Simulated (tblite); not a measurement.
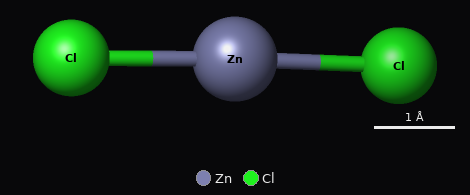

The structure as given in the input (ball-and-stick view, seen at a tilt). Sticks mark near contacts. Bond lengths as drawn: Cl–Zn 2.14 to 2.15 Å.

# Polarizability calculation, with input and output: ZnCl2

ZnCl2, SMILES [Cl][Zn][Cl], computed with GFN2-xTB, R-SCC (tblite 0.8.0).

The geometry comes from this level: GFN2-xTB.

## Output
```
E = -9.70243072 Eh
polarizability tensor (bohr^3)
     61.0664      0.0149     -0.6975
      0.0149     61.0604     -0.8634
     -0.6975     -0.8633    146.7324
principal values [ 61.047  61.065 146.747]  isotropic 89.620
```

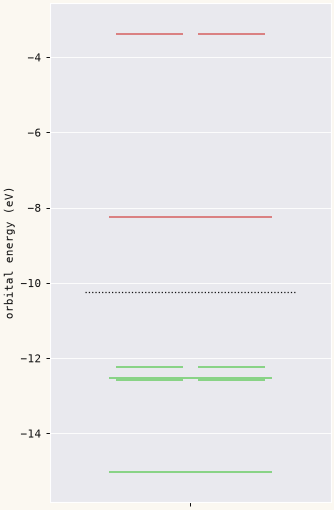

Orbital energies near the frontier; the dotted line parts filled from empty levels, and levels within 0.02 eV of each other stand side by side. Highest filled −12.23 eV, lowest empty −8.24 eV, 3.99 eV apart.

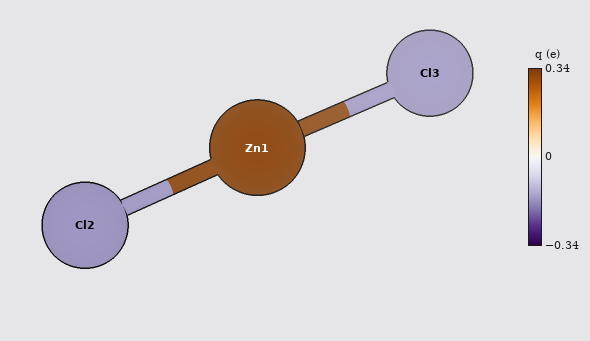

Mulliken charges, as the colour of each atom (ball-and-stick view, seen at an oblique angle; atoms are numbered from 1 in the order of the input). By element: Zn +0.32 and Cl −0.16 e.

This output came from the following input.

## The input (xtb_job.py)
```python
# GFN2-xTB finite-field polarizability
import json
import numpy as np
from tblite.interface import Calculator
from tblite.library import ffi
from tblite.interface import symbols_to_numbers

symbols = list(map(str, np.loadtxt("geom.xyz", skiprows=2, usecols=0, dtype=str, ndmin=1)))
numbers = np.array(symbols_to_numbers(symbols))
positions = np.loadtxt("geom.xyz", skiprows=2, usecols=(1, 2, 3), ndmin=2) / 0.529177210903

def dipole(field):
    xtb = Calculator("GFN2-xTB", numbers, positions, charge=0, uhf=0)
    xtb.set("verbosity", 0)
    xtb.set("accuracy", 0.01)
    xtb.add("electric-field", ffi.new("double[3]", list(field)))
    return xtb.singlepoint()

F = 0.001  # field step, atomic units
wfn = dipole([0.0, 0.0, 0.0])
alpha = np.array([(dipole(F * v).get('dipole') - dipole(-F * v).get('dipole')) / (2 * F) for v in np.eye(3)])
print(f"E = {wfn.get('energy'):.8f} Eh")
print("polarizability tensor (bohr^3)")
for row in alpha:
    print("".join(f"{v:12.4f}" for v in row))
w = np.linalg.eigvalsh((alpha + alpha.T) / 2)
print("principal values", np.round(w, 3), " isotropic %.3f" % w.mean())
out = {k: np.asarray(wfn.get(k)).tolist() for k in ("energy", "gradient", "charges", "dipole", "orbital-energies", "orbital-occupations")}
out.update(symbols=symbols, positions=(positions * 0.529177210903).tolist(), alpha=alpha.tolist())
json.dump(out, open("results.json", "w"))
```

## File geom.xyz
```
3
start geometry
Zn    -0.020200    -0.011640     0.000100
Cl    -0.007360    -0.015790     2.144600
Cl     0.027560     0.027430    -2.144700
```

Command:
```bash
python xtb_job.py
```

## Summary

- outcome: converged
- total energy: −9.702431 hartree
- basis functions: 22
- largest force: 0.013 eV/Å
- HOMO: −12.23 eV
- LUMO: −8.24 eV
- dipole moment: 0.06 D
- hardware: 1 thread of Intel Xeon (Granite Rapids), 16 GiB of memory available, shared host
- peak memory: 0.068 GiB

Cost: the tblite run behind this (3 atoms in its input) took 0.12 s (wall time) on one thread of Intel Xeon 6975P-C (Granite Rapids). The machine was shared with other jobs.
